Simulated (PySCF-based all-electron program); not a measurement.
```xyz
4
charge 0, multiplicity 1
K     0.0000    0.0000    0.0000
C     0.0000    0.0000    2.0400
C     0.0000    0.0000    3.2650
F     0.0000    0.0000    4.5600
```

Geometry: a fixed input geometry, not necessarily a minimum.

Work out the structure from the coordinates.

The molecule is C2FK. All atoms lie on one line. Coordination: 2 C linear.

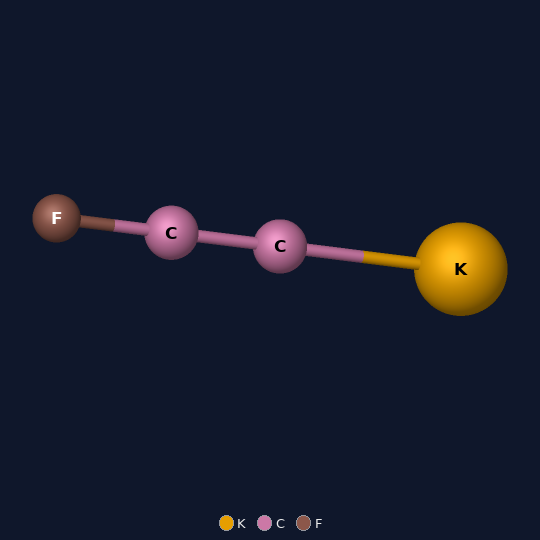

Source: calculation with PySCF-based all-electron program.
